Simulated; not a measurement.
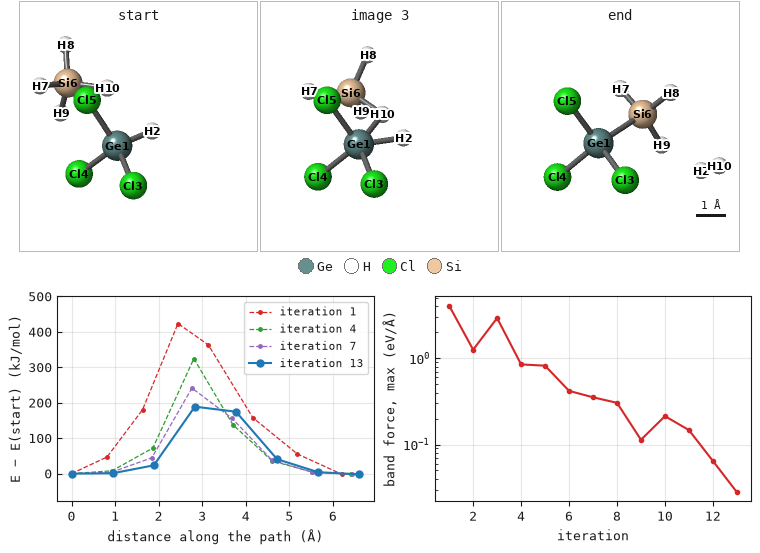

A nudged-elastic-band calculation for GeSiH$_{5}$Cl$_{3}$, made up at the start of GeHCl3 and SiH$_{4}$. Images are numbered from 0 (start) to 7 (end). The plot follows the band through its iterations. Style: ball-and-stick. Shown from a free direction.

The calculation used RKS PBE0-D4/def2-SVP. Run with 6 movable images; no climbing image; force threshold 0.05 eV/Å; iteration limit 60; starting path through a guess of the saddle point.

Q: Judge this run.

A: The run is converged, with reservations. The band converged in 13 iterations. The largest component of the band force went from 4.1 to 0.028 eV/Å. No image climbed, so unless symmetry puts the highest image on the saddle point, the true maximum along this path can be higher. The first iteration put the highest image at 423.6 kJ/mol. Forward barrier 189.0 kJ/mol, backward barrier 191.0 kJ/mol, with image 3 at the top; the reaction energy is −1.9 kJ/mol.

Limits of the set-up: the start holds two separate molecules, 2.8 Å apart at their closest, whose relative position is a soft coordinate.

Run time: the PBE0-D4/def2-SVP path search behind this (10 atoms in its input) needed 3.1 min of wall time on 4 threads of Arm Neoverse V2, with a peak memory of 0.41 GiB. The host was shared with other jobs. The program was a development build.
